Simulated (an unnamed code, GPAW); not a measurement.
## Ballistic transport through ethane-1,2-dithiol between two Pt chains, from relaxation to T(E)

How well does ethane-1,2-dithiol between two Pt chains conduct once its atoms have relaxed, and how much do cheaper levels lose?

Method: unnamed-code plane waves; relaxation of the junction with the lead ends held; PAW set soft_1, in the first sound run; inputs show where later runs differ, in GPAW 26.7.0 and the unnamed code.

### Step 1. Set-up

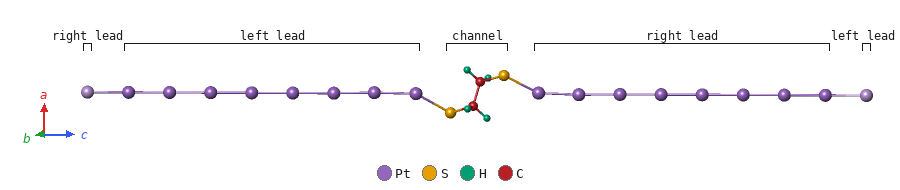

The cell as given, from the side, with the c axis across the page (platinum purple, sulfur orange, hydrogen teal, carbon red). Some periodic images of atoms are drawn too.

The cell holds 24 atoms: 16 Pt, 2 S, 4 H and 2 C. Its edges and angles: a = 9.340 Å, b = 9.000 Å, c = 43.127 Å, α = 90.0°, β = 90.0°, γ = 90.0°. Regions: left lead, 8 atoms (8 Pt); channel, 8 atoms (2 S, 4 H and 2 C); right lead, 8 atoms (8 Pt). Vacuum lies along a and b. The structure is stacked along c, and the current runs across the ab planes.

### Step 2. Relaxation

Transmission follows bond lengths closely, so the atoms between the held lead ends are relaxed first, from a slightly shaken start that lets symmetry break.

Input file input.yaml:

```yaml
crystal:
  lattice:
    - [9.3397559118, 0.0, 0.0]
    - [0.0, 9.0, 0.0]
    - [0.0, 0.0, 43.1273871298]
  atoms:
    - { symbol: Pt, position: [0.5, 0.5, 0.0278245468] }
    - { symbol: Pt, position: [0.5, 0.5, 0.0834736403] }
    - { symbol: Pt, position: [0.5, 0.5, 0.1391227338] }
    - { symbol: Pt, position: [0.5, 0.5, 0.1947718273] }
    - { symbol: Pt, position: [0.5, 0.5, 0.2504209209] }
    - { symbol: Pt, position: [0.5, 0.5, 0.3060700144] }
    - { symbol: Pt, position: [0.5043387022, 0.5011436353, 0.3609101161] }
    - { symbol: Pt, position: [0.4993990662, 0.4988684513, 0.4172098267] }
    - { symbol: S, position: [0.378188361, 0.4043612475, 0.4614865723] }
    - { symbol: H, position: [0.6484018472, 0.5140174219, 0.4870342077] }
    - { symbol: H, position: [0.4099286412, 0.6312974404, 0.4909610579] }
    - { symbol: C, position: [0.4242092913, 0.5125899526, 0.4951669328] }
    - { symbol: C, position: [0.5742950841, 0.4856749022, 0.5039292557] }
    - { symbol: H, position: [0.5937447054, 0.3604964972, 0.5110322656] }
    - { symbol: H, position: [0.3488491206, 0.4898748974, 0.5130885605] }
    - { symbol: S, position: [0.6170011398, 0.5868093695, 0.5390170258] }
    - { symbol: Pt, position: [0.5063080009, 0.5019060802, 0.5835443558] }
    - { symbol: Pt, position: [0.4971806049, 0.4982279424, 0.6380492903] }
    - { symbol: Pt, position: [0.5, 0.5, 0.6939299856] }
    - { symbol: Pt, position: [0.5, 0.5, 0.7495790791] }
    - { symbol: Pt, position: [0.5, 0.5, 0.8052281727] }
    - { symbol: Pt, position: [0.5, 0.5, 0.8608772662] }
    - { symbol: Pt, position: [0.5, 0.5, 0.9165263597] }
    - { symbol: Pt, position: [0.5, 0.5, 0.9721754532] }
kpoints:
  mp_grid: { grid: [1, 1, 2] }
hamiltonian:
  xc: pbe
  pseudopotentials: { kind: paw, paw: { folder: soft_1 } }
scf:
  occupations: { method: fermi_dirac, width: 0.1 }
relax:
  f_tol: 0.03
  max_steps: 80
  constraints: [{ sites: [0, 1, 2, 3, 4, 5, 18, 19, 20, 21, 22, 23] }]
```

On the command line:

```console
$ dft run input.yaml --threads 4 --pin off --max-ram 8192MiB --backend cpu --events-out ev --progress --plain --runs-dir out
```

Numbers of over 12 decimals in the logs are rounded to 6 here.

The program printed:

```text
Engine: dft, aarch64-unknown-linux-gnu
Pseudopotentials: kind: paw
Pseudopotential: Pt, paw, valence charge 18, recommended cutoff 420 eV (normal), soft_1/Pt.paw
Pseudopotential: S, paw, valence charge 6, recommended cutoff 420 eV (normal), soft_1/S.paw
Pseudopotential: H, paw, valence charge 1, recommended cutoff 420 eV (normal), soft_1/H.paw
Pseudopotential: C, paw, valence charge 4, recommended cutoff 420 eV (normal), soft_1/C.paw
Functional definition: PBE
  parameter kappa = 0.804
  parameter beta = 0.066725
  exchange = pbe_x(kappa = kappa, mu = beta*pi^2/3)
  correlation = pbe_c(beta = beta)
Crystal: 24 atoms, lattice volume = 3625.193 Å³
Basis set: ecut = 420 eV, 70841 PW (Γ), exchange–correlation on 128×128×600 points (8 copies of the dense FFT grid, shifted against one another)
Bands: 188, of which v1, the nominal top of the filled ones, is band 156 counted from 1 (155 counted from 0)
Symmetry: 1 space group operations
Space group: P1 (ITA 1), of the structure as read, at distance tolerance 1.5e-4 Å
k-points: 2
Non-local potential: Pt, projectors of the file, l = 0: 3, l = 1: 2, l = 2: 2, l = 3: 1
Non-local potential: S, projectors of the file, l = 0: 2, l = 1: 2, l = 2: 1
Non-local potential: H, projectors of the file, l = 0: 2, l = 1: 1
Non-local potential: C, projectors of the file, l = 0: 2, l = 1: 2, l = 2: 1
PAW form: soft (Blöchl's): semilocal exchange-correlation on the pseudo side does not see the compensation charge
PAW one-centre angular grid: Pt, 590 points (default); XC on 64 Gauss nodes
PAW one-centre angular grid: S, 110 points (default); XC on 64 Gauss nodes
PAW one-centre angular grid: H, 110 points (default); XC on 64 Gauss nodes
PAW one-centre angular grid: C, 110 points (default); XC on 64 Gauss nodes
Initial density: superposition of atomic densities (neutral atoms: chi_scale 0, normalization atom)
Initial wavefunctions: pseudopotential atomic-orbital guess
Functional: x = pbe(κ = 0.804, μ = 0.219515), c = pbe(β = 0.066725)
SCF iter   1: F=—  HF=-202732.523278 eV  |F-HF|=—  |Δ(HF+E_count)|=         —  Δρ=2.97e-2  dr2=3.97e1  ethr=3.10e-3  ⟨swp⟩=6.5  Hψ=1680  notcnv=0  defer=11
preconditioner: auto → LDOS  [metal: Δε(μ)=0.140 eV  Ē_g=5.072 eV  σ=0.100 eV  W_gap=0.34  n_scr=368 (ndim 8)  ℏωp=8.3 eV  f_vac=0.764  D(μ)=24.92/eV (n_scr^D=90)  β→1.0]
SCF iter   2: F=—  HF=-202728.082018 eV  |F-HF|=—  |Δ(HF+E_count)|=    4.44e0  Δρ=2.28e-2  dr2=5.71e1  ethr=3.10e-3  ⟨swp⟩=5.5  Hψ=1004  notcnv=0  defer=20
SCF iter   3: F=—  HF=-202723.800599 eV  |F-HF|=—  |Δ(HF+E_count)|=    4.28e0  Δρ=5.07e-3  dr2=4.77e0  ethr=3.10e-3  ⟨swp⟩=3.5  Hψ=868  notcnv=0  defer=23
SCF iter   4: F=—  HF=-202723.622690 eV  |F-HF|=—  |Δ(HF+E_count)|=   1.78e-1  Δρ=2.62e-3  dr2=1.05e0  ethr=1.53e-3  ⟨swp⟩=3.0  Hψ=456  notcnv=0  defer=18
SCF iter   5: F=—  HF=-202723.541510 eV  |F-HF|=—  |Δ(HF+E_count)|=   8.12e-2  Δρ=9.28e-4  dr2=8.29e-2  ethr=3.38e-4  ⟨swp⟩=2.0  Hψ=457  notcnv=0  defer=18
SCF iter   6: F=—  HF=-202723.537798 eV  |F-HF|=—  |Δ(HF+E_count)|=   3.71e-3  Δρ=4.61e-4  dr2=3.62e-2  ethr=2.66e-5  ⟨swp⟩=2.0  Hψ=542  notcnv=0  defer=18
SCF iter   7: F=—  HF=-202723.537377 eV  |F-HF|=—  |Δ(HF+E_count)|=   4.20e-4  Δρ=2.26e-4  dr2=7.05e-3  ethr=1.16e-5  ⟨swp⟩=1.0  Hψ=358  notcnv=0  defer=18
SCF iter   8: F=—  HF=-202723.537553 eV  |F-HF|=—  |Δ(HF+E_count)|=   1.75e-4  Δρ=5.32e-5  dr2=2.33e-4  ethr=2.26e-6  ⟨swp⟩=1.0  Hψ=376  notcnv=0  defer=18
SCF iter   9: F=—  HF=-202723.537545 eV  |F-HF|=—  |Δ(HF+E_count)|=   7.30e-6  Δρ=2.88e-5  dr2=7.56e-5  ethr=7.46e-8  ⟨swp⟩=2.0  Hψ=544  notcnv=0  defer=18
SCF iter  10: F=—  HF=-202723.537564 eV  |F-HF|=—  |Δ(HF+E_count)|=   1.90e-5  Δρ=1.53e-5  dr2=2.71e-5  ethr=2.42e-8  ⟨swp⟩=2.0  Hψ=532  notcnv=0  defer=18
SCF iter  11: F=-202723.537562 eV  HF=-202723.537564 eV  |F-HF|=1.31e-6  |Δ(HF+E_count)|=   4.15e-7  Δρ=4.74e-6  dr2=1.75e-6  ethr=7.21e-9  ⟨swp⟩=4.0  Hψ=1065  notcnv=0
SCF 1 converged in 11 iterations: F = -202723.537562 eV  dr2 = 1.75e-6
  greatest PAW one-centre occupation: 1.000 electrons in one spin orbital (limit 2), on the Pt atom at site 17 (counted from 0), in its partial waves of l = 0
relax step   1: F+E_penalty+E_count = -202723.53756246 eV  Δ(F+E_penalty+E_count) = +0.000e0 eV  max|allowed force component| = 3.480e0 eV/Å  Δτ_max = 0.0000 Å  (11 SCF iters, dr2 threshold 2.25e-5 eV, accepted)
Initial density: handed on by an earlier stage of this run
Initial wavefunctions: those handed on with the density
iter 1 solved again at ethr=3.74e-4 eV; its pass at ethr=3.10e-3 eV (dr2=1.17e0 eV) is discarded
SCF iter   1: F=—  HF=-202724.384909 eV  |F-HF|=—  |Δ(HF+E_count)|=         —  Δρ=5.13e-3  dr2=1.16e0  ethr=3.74e-4  ⟨swp⟩=2.0  Hψ=1324  notcnv=0  defer=22
preconditioner: auto → LDOS  [metal: Δε(μ)=0.067 eV  Ē_g=5.295 eV  σ=0.100 eV  W_gap=0.17  n_scr=368 (ndim 8)  ℏωp=8.4 eV  f_vac=0.775  D(μ)=30.99/eV (n_scr^D=120)  β→1.0]
SCF iter   2: F=—  HF=-202724.311908 eV  |F-HF|=—  |Δ(HF+E_count)|=   7.30e-2  Δρ=1.85e-3  dr2=2.27e-1  ethr=3.72e-4  ⟨swp⟩=2.0  Hψ=577  notcnv=0  defer=22
SCF iter   3: F=—  HF=-202724.279177 eV  |F-HF|=—  |Δ(HF+E_count)|=   3.27e-2  Δρ=9.15e-4  dr2=5.32e-2  ethr=7.29e-5  ⟨swp⟩=2.0  Hψ=653  notcnv=0  defer=22
SCF iter   4: F=—  HF=-202724.267666 eV  |F-HF|=—  |Δ(HF+E_count)|=   1.15e-2  Δρ=2.63e-4  dr2=4.85e-3  ethr=1.71e-5  ⟨swp⟩=2.5  Hψ=554  notcnv=0  defer=23
SCF iter   5: F=—  HF=-202724.266906 eV  |F-HF|=—  |Δ(HF+E_count)|=   7.60e-4  Δρ=1.09e-4  dr2=1.21e-3  ethr=1.56e-6  ⟨swp⟩=2.0  Hψ=539  notcnv=0  defer=23
SCF iter   6: F=—  HF=-202724.266899 eV  |F-HF|=—  |Δ(HF+E_count)|=   7.21e-6  Δρ=4.90e-5  dr2=2.28e-4  ethr=3.89e-7  ⟨swp⟩=2.0  Hψ=357  notcnv=0  defer=23
SCF iter   7: F=-202724.266890 eV  HF=-202724.266901 eV  |F-HF|=1.03e-5  |Δ(HF+E_count)|=   1.65e-6  Δρ=1.65e-5  dr2=2.48e-5  ethr=3.21e-8  ⟨swp⟩=3.0  Hψ=1295  notcnv=0
SCF 2 converged in 7 iterations: F = -202724.266890 eV  dr2 = 2.48e-5
  greatest PAW one-centre occupation: 1.000 electrons in one spin orbital (limit 2), on the Pt atom at site 6 (counted from 0), in its partial waves of l = 0
relax step   2: F+E_penalty+E_count = -202724.26689047 eV  Δ(F+E_penalty+E_count) = -7.293e-1 eV  max|allowed force component| = 1.501e0 eV/Å  Δτ_max = 0.1947 Å  (7 SCF iters, dr2 threshold 1.00e-4 eV, accepted)
iter 1 solved again at ethr=2.17e-4 eV; its pass at ethr=3.10e-3 eV (dr2=6.77e-1 eV) is discarded
SCF iter   1: F=—  HF=-202724.710147 eV  |F-HF|=—  |Δ(HF+E_count)|=         —  Δρ=5.23e-3  dr2=6.73e-1  ethr=2.17e-4  ⟨swp⟩=1.0  Hψ=1491  notcnv=0  defer=26
[...]
relax step   5: F+E_penalty+E_count = -202724.94575745 eV  Δ(F+E_penalty+E_count) = -1.876e-1 eV  max|allowed force component| = 4.056e-1 eV/Å  Δτ_max = 0.2000 Å  (9 SCF iters, dr2 threshold 9.39e-6 eV, accepted)
relax step   6: F+E_penalty+E_count = -202725.10293404 eV  Δ(F+E_penalty+E_count) = -1.572e-1 eV  max|allowed force component| = 2.022e-1 eV/Å  Δτ_max = 0.1949 Å  (8 SCF iters, dr2 threshold 2.17e-5 eV, accepted)
relax step   7: F+E_penalty+E_count = -202725.22568380 eV  Δ(F+E_penalty+E_count) = -1.227e-1 eV  max|allowed force component| = 2.202e-1 eV/Å  Δτ_max = 0.1952 Å  (9 SCF iters, dr2 threshold 1.02e-5 eV, accepted)
relax step   8: F+E_penalty+E_count = -202725.30248540 eV  Δ(F+E_penalty+E_count) = -7.680e-2 eV  max|allowed force component| = 1.210e-1 eV/Å  Δτ_max = 0.1996 Å  (7 SCF iters, dr2 threshold 1.21e-5 eV, accepted)
relax step   9: F+E_penalty+E_count = -202725.35883389 eV  Δ(F+E_penalty+E_count) = -5.635e-2 eV  max|allowed force component| = 1.030e-1 eV/Å  Δτ_max = 0.2000 Å  (9 SCF iters, dr2 threshold 4.43e-6 eV, accepted)
relax step  10: F+E_penalty+E_count = -202725.39701128 eV  Δ(F+E_penalty+E_count) = -3.818e-2 eV  max|allowed force component| = 8.426e-2 eV/Å  Δτ_max = 0.2000 Å  (9 SCF iters, dr2 threshold 3.21e-6 eV, accepted)
relax step  11: F+E_penalty+E_count = -202725.40461725 eV  Δ(F+E_penalty+E_count) = -7.606e-3 eV  max|allowed force component| = 3.596e-1 eV/Å  Δτ_max = 0.1950 Å  (8 SCF iters, dr2 threshold 4.75e-6 eV, accepted)
relax step  12: F+E_penalty+E_count = -202725.42058341 eV  Δ(F+E_penalty+E_count) = -1.597e-2 eV  max|allowed force component| = 1.479e-1 eV/Å  Δτ_max = 0.0940 Å  (6 SCF iters, dr2 threshold 8.65e-5 eV, accepted)
relax step  13: F+E_penalty+E_count = -202725.42975275 eV  Δ(F+E_penalty+E_count) = -9.169e-3 eV  max|allowed force component| = 5.559e-2 eV/Å  Δτ_max = 0.0822 Å  (8 SCF iters, dr2 threshold 3.70e-6 eV, accepted)
relax step  14: F+E_penalty+E_count = -202725.43184972 eV  Δ(F+E_penalty+E_count) = -2.097e-3 eV  max|allowed force component| = 2.347e-2 eV/Å  Δτ_max = 0.0683 Å  (9 SCF iters, accepted)
relax step  15: F+E_penalty+E_count = -202725.43321646 eV  Δ(F+E_penalty+E_count) = -1.367e-3 eV  max|allowed force component| = 4.533e-2 eV/Å  Δτ_max = 0.1243 Å  (10 SCF iters, accepted)
SCF iter   1: F=—  HF=-202725.433803 eV  |F-HF|=—  |Δ(HF+E_count)|=         —  Δρ=3.24e-4  dr2=5.21e-3  ethr=5.78e-6  ⟨swp⟩=2.0  Hψ=674  notcnv=0  defer=22
preconditioner: auto → LDOS  [metal: Δε(μ)=0.043 eV  Ē_g=5.331 eV  σ=0.100 eV  W_gap=0.11  n_scr=368 (ndim 8)  ℏωp=8.4 eV  f_vac=0.775  D(μ)=32.73/eV (n_scr^D=120)  β→1.0]
SCF iter   2: F=—  HF=-202725.433445 eV  |F-HF|=—  |Δ(HF+E_count)|=   3.58e-4  Δρ=1.35e-4  dr2=1.08e-3  ethr=1.67e-6  ⟨swp⟩=2.0  Hψ=684  notcnv=0  defer=22
SCF iter   3: F=—  HF=-202725.433330 eV  |F-HF|=—  |Δ(HF+E_count)|=   1.15e-4  Δρ=5.84e-5  dr2=2.43e-4  ethr=3.48e-7  ⟨swp⟩=2.0  Hψ=609  notcnv=0  defer=22
SCF iter   4: F=—  HF=-202725.433339 eV  |F-HF|=—  |Δ(HF+E_count)|=   9.10e-6  Δρ=2.72e-5  dr2=6.56e-5  ethr=7.80e-8  ⟨swp⟩=2.0  Hψ=528  notcnv=0  defer=22
SCF iter   5: F=—  HF=-202725.433620 eV  |F-HF|=—  |Δ(HF+E_count)|=   2.81e-4  Δρ=1.24e-5  dr2=1.08e-5  ethr=2.10e-8  ⟨swp⟩=2.0  Hψ=388  notcnv=0  defer=22
SCF iter   6: F=—  HF=-202725.433621 eV  |F-HF|=—  |Δ(HF+E_count)|=   1.64e-6  Δρ=4.65e-6  dr2=1.60e-6  ethr=3.47e-9  ⟨swp⟩=2.0  Hψ=534  notcnv=0  defer=22
SCF iter   7: F=—  HF=-202725.433622 eV  |F-HF|=—  |Δ(HF+E_count)|=   2.67e-7  Δρ=2.10e-6  dr2=3.02e-7  ethr=5.12e-10  ⟨swp⟩=3.0  Hψ=547  notcnv=0  defer=22
SCF iter   8: F=-202725.433622 eV  HF=-202725.433622 eV  |F-HF|=5.96e-8  |Δ(HF+E_count)|=   2.36e-8  Δρ=9.10e-7  dr2=7.32e-8  ethr=3.21e-11  ⟨swp⟩=4.0  Hψ=1172  notcnv=0
SCF 16 converged in 8 iterations: F = -202725.433622 eV  dr2 = 7.32e-8
relax step  16: F+E_penalty+E_count = -202725.43362172 eV  Δ(F+E_penalty+E_count) = -4.053e-4 eV  max|allowed force component| = 2.481e-2 eV/Å  Δτ_max = 0.0110 Å  (8 SCF iters, accepted)
SCF converged after 8 iterations
Free energy (F): -202725.433622 eV
Harris-Foulkes:  -202725.433622 eV  (|F-HF|=5.96e-8)
Internal energy: -202724.341858 eV  (E = F + TS)
E sigma→0 (E₀):  -202724.887740 eV
Entropy (-TS):   -1.091764 eV (-45.490 meV/atom)
Fermi energy:    -3.818764 eV
--- Per-component energies (eV) ---
  E_band       = -9717.577687
  E_kinetic    = 9969.532094
  E_local      = -101074.225199  (includes V_loc(G=0)·N_el)
  E_nonlocal   = 3400.402838
  E_hartree    = 43871.826416
  E_xc         = -3974.597697
  E_vxc        = -4595.982763  (∫ρ·V_xc dr)
  E_paw        = -153179.891725  (= ΣΔE_a)
  E_vpaw       = -5160.956861  (= ΣTr[D̂ρ^β])
  E_aug_tail   = 0.013495  (compensation charges beyond the density's cutoff)
  E_ewald      = -1737.402080
  E_smearing   = -1.091764  (= −TS)
  E_closure    = 0.000000  (closes the sum)
  Σ components = -202725.433622   (vs F -202725.433622, Δ=0.00e0)
--- Forces (eV/Å), atoms counted from 1 ---
  atom   1  Pt     0.01718471     0.03811141     0.00152768
  atom   2  Pt     0.02941840     0.06532330    -0.02928454
  atom   3  Pt    -0.01443413    -0.01616407     0.01555018
  atom   4  Pt    -0.03362886    -0.06545977     0.06708445
  atom   5  Pt    -0.05594801    -0.18943439     0.00582625
  atom   6  Pt     0.09579567     0.25913913    -0.15923980
  atom   7  Pt     0.00188600     0.00188342    -0.00865819
  atom   8  Pt    -0.00053249     0.00330095    -0.00016234
  atom   9  S      0.00672945    -0.01393716    -0.00669463
  atom  10  H     -0.00655033    -0.00415014     0.00416465
  atom  11  H     -0.00905972    -0.01411553     0.00084669
  atom  12  C     -0.00588227     0.02227374     0.02406993
  atom  13  C      0.00528870    -0.02146807    -0.02480549
  atom  14  H      0.00848959     0.01342388    -0.00034129
  atom  15  H      0.00700099     0.00378354    -0.00414727
  atom  16  S     -0.00559581     0.01461743     0.00646495
  atom  17  Pt    -0.00007404    -0.00424984     0.00094429
  atom  18  Pt    -0.00150758    -0.00062879     0.00787262
  atom  19  Pt    -0.09340725    -0.26074935     0.15970336
  atom  20  Pt     0.05388877     0.18987225    -0.00592835
  atom  21  Pt     0.03267298     0.06605429    -0.06706887
  atom  22  Pt     0.01440141     0.01631502    -0.01544346
  atom  23  Pt    -0.02936577    -0.06543308     0.02927078
  atom  24  Pt    -0.01676874    -0.03830110    -0.00154865
  max |Σ_I F_I| component: 7.09e-6 eV/Å
--- Relaxed structure (16 steps of the walk, 16 accepted, 0 SCFs on fresh bases) ---
  F+E_penalty+E_count = -202725.43362172 eV   max|allowed force component| = 2.481e-2 eV/Å
  atoms:
    - { symbol: Pt, position: [0.5, 0.5, 0.0278245468] }
    - { symbol: Pt, position: [0.5, 0.5, 0.083474] }
    - { symbol: Pt, position: [0.5, 0.5, 0.1391227338] }
    - { symbol: Pt, position: [0.5, 0.5, 0.1947718273] }
    - { symbol: Pt, position: [0.5, 0.5, 0.2504209209] }
    - { symbol: Pt, position: [0.5, 0.5, 0.3060700144] }
    - { symbol: Pt, position: [0.464028, 0.388707, 0.355919] }
    - { symbol: Pt, position: [0.540831, 0.475184, 0.406287] }
    - { symbol: S, position: [0.542019, 0.396540, 0.453809] }
    - { symbol: H, position: [0.639887, 0.465760, 0.517947] }
    - { symbol: H, position: [0.520736, 0.640013, 0.479344] }
    - { symbol: C, position: [0.476397, 0.529390, 0.483977] }
    - { symbol: C, position: [0.522712, 0.470885, 0.516006] }
    - { symbol: H, position: [0.478573, 0.360152, 0.520614] }
    - { symbol: H, position: [0.359220, 0.534759, 0.482058] }
    - { symbol: S, position: [0.456640, 0.603446, 0.546184] }
    - { symbol: Pt, position: [0.458474, 0.524804, 0.593707] }
    - { symbol: Pt, position: [0.534548, 0.611808, 0.644085] }
    - { symbol: Pt, position: [0.5, 0.5, 0.693930] }
    - { symbol: Pt, position: [0.5, 0.5, 0.7495790791] }
    - { symbol: Pt, position: [0.5, 0.5, 0.805228] }
    - { symbol: Pt, position: [0.5, 0.5, 0.8608772662] }
    - { symbol: Pt, position: [0.5, 0.5, 0.916526] }
    - { symbol: Pt, position: [0.5, 0.5, 0.972175] }
```

Elapsed: 5.7 min, on 4 threads of Arm Neoverse V2, shared host; peak memory 5.7 GiB; 22 min of CPU time.

Step by step:

```
step  energy less that of the first step (eV)  largest force component (eV/Å)
   1                                   0.0000                          3.4799
   2                                  -0.7293                          1.5008
   3                                  -1.0257                          0.7347
   4                                  -1.2206                          0.2668
   5                                  -1.4082                          0.4056
   6                                  -1.5654                          0.2022
   7                                  -1.6881                          0.2202
   8                                  -1.7649                          0.1210
   9                                  -1.8213                          0.1030
  10                                  -1.8594                          0.0843
  11                                  -1.8671                          0.3596
  12                                  -1.8830                          0.1479
  13                                  -1.8922                          0.0556
  14                                  -1.8943                          0.0235
  15                                  -1.8957                          0.0453
  16                                  -1.8961                          0.0248
```

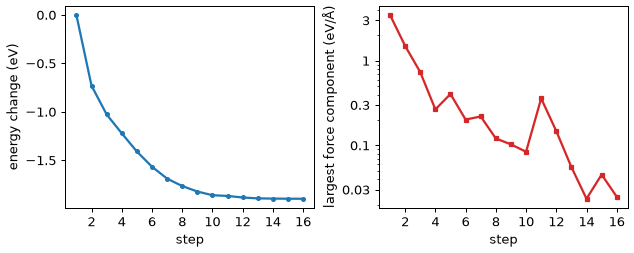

Energy and largest force along the relaxation.

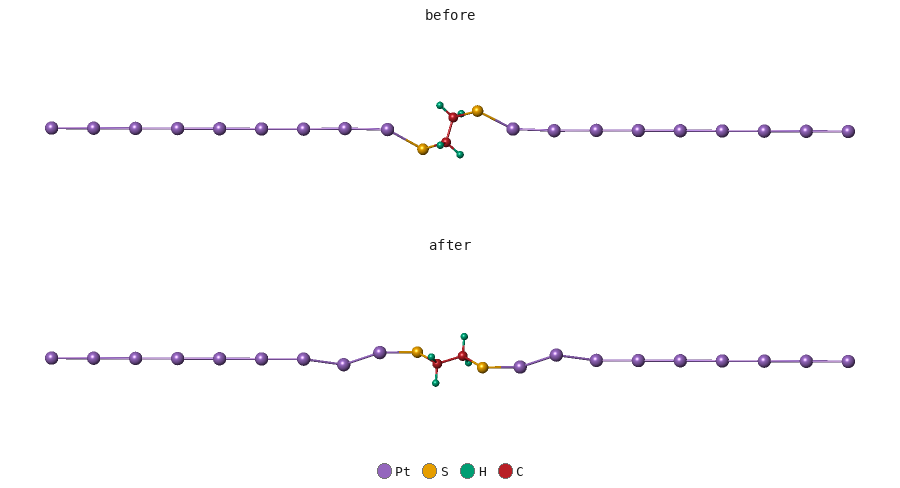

The structure before and after the relaxation, drawn at the same scale.

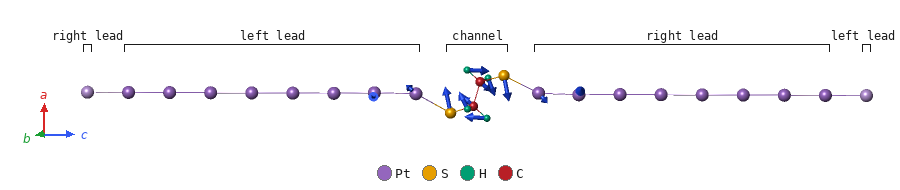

Displacements in the relaxation, scaled; the longest in the cell stands for 1.57 Å. Some periodic images of atoms are drawn too.

The atoms that moved most (Å):

```
atom      dx      dy      dz  length
  S9   1.530  -0.070  -0.331   1.567
 S16  -1.498   0.150   0.309   1.537
 H10  -0.080  -0.434   1.333   1.404
 H15   0.097   0.404  -1.338   1.401
 H11   1.035   0.078  -0.501   1.152
 H14  -1.076  -0.003   0.413   1.152
Pt18   0.349   1.022   0.260   1.111
 Pt7  -0.376  -1.012  -0.215   1.101
```

This step gave:

```
free energy         : -202725.4336 eV
smearing term TS    : 1.092 eV
symmetry operations : 1
```

The relaxation lowered the energy of the cell by 1.90 eV.

[end of part 1 of 4]

[Logs are printed without paths, hosts, clocks, repeated set-up lines and the standing remarks that a program may print on its own settings, such as how far it seeks lower states.]

[Hosts, paths, dates, database ids (printed as entryN), source tags and the programs' standing remarks are cut or masked in the printed files.]
